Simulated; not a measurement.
# How the atoms of TiSeS vibrate

A single layer of TiSeS with a hexagonal cell, 3.0 Å from its lowest to its highest nuclei, a = 3.372 Å in the plane. Drawn are three of the zone-centre modes. The arrows give direction and relative size of each atom's displacement. Modes computed with LDA by linear response.

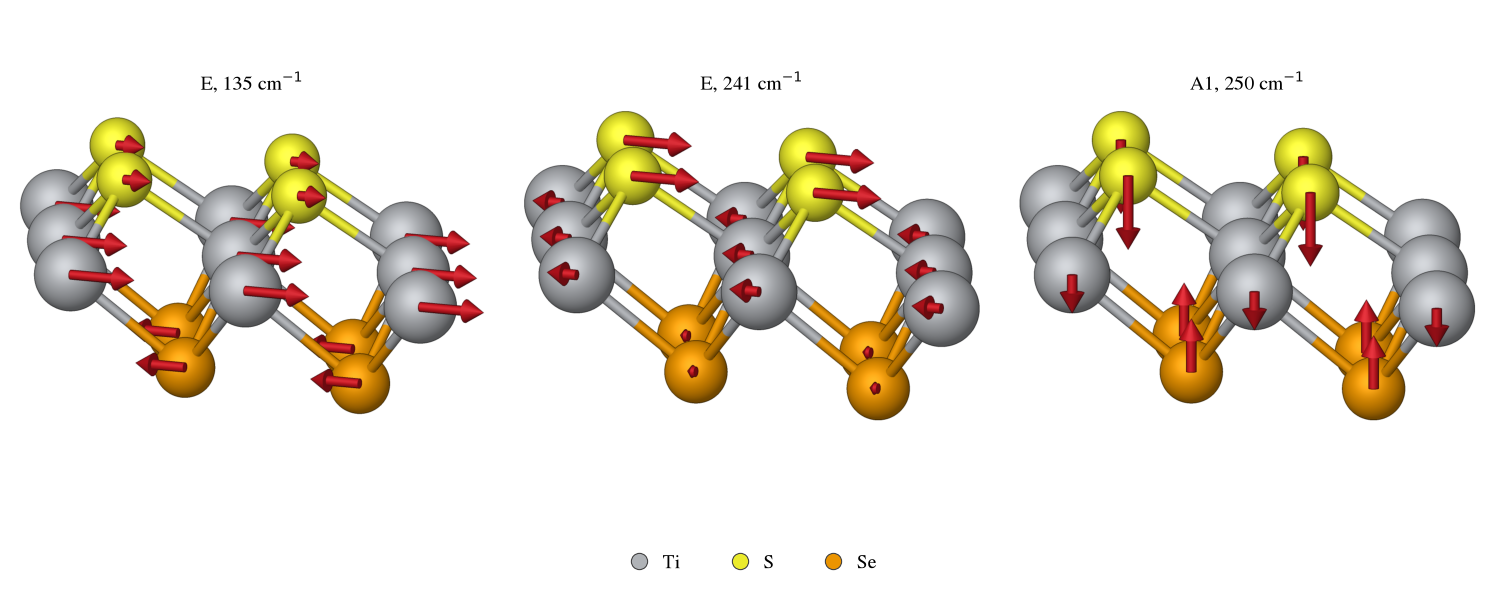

- The E mode at 135 cm⁻¹ is twofold, so the motion can also point elsewhere; in it Ti has 47 % of the kinetic energy.
- The E mode at 241 cm⁻¹ is twofold, so the motion can also point elsewhere; in it S has 74 % of the kinetic energy.
- The A1 mode at 250 cm⁻¹: Se has 48 % of the kinetic energy.

Away from the zone centre this structure has imaginary frequencies with LDA, so it isn't stable at this level.

Cost of the run (DFPT phonons, LDA, TiSeS, 3 atoms, k-mesh 18×18×1, cutoff 420 eV): 75 s of wall time on 8 threads of Arm Neoverse V2, shared host.
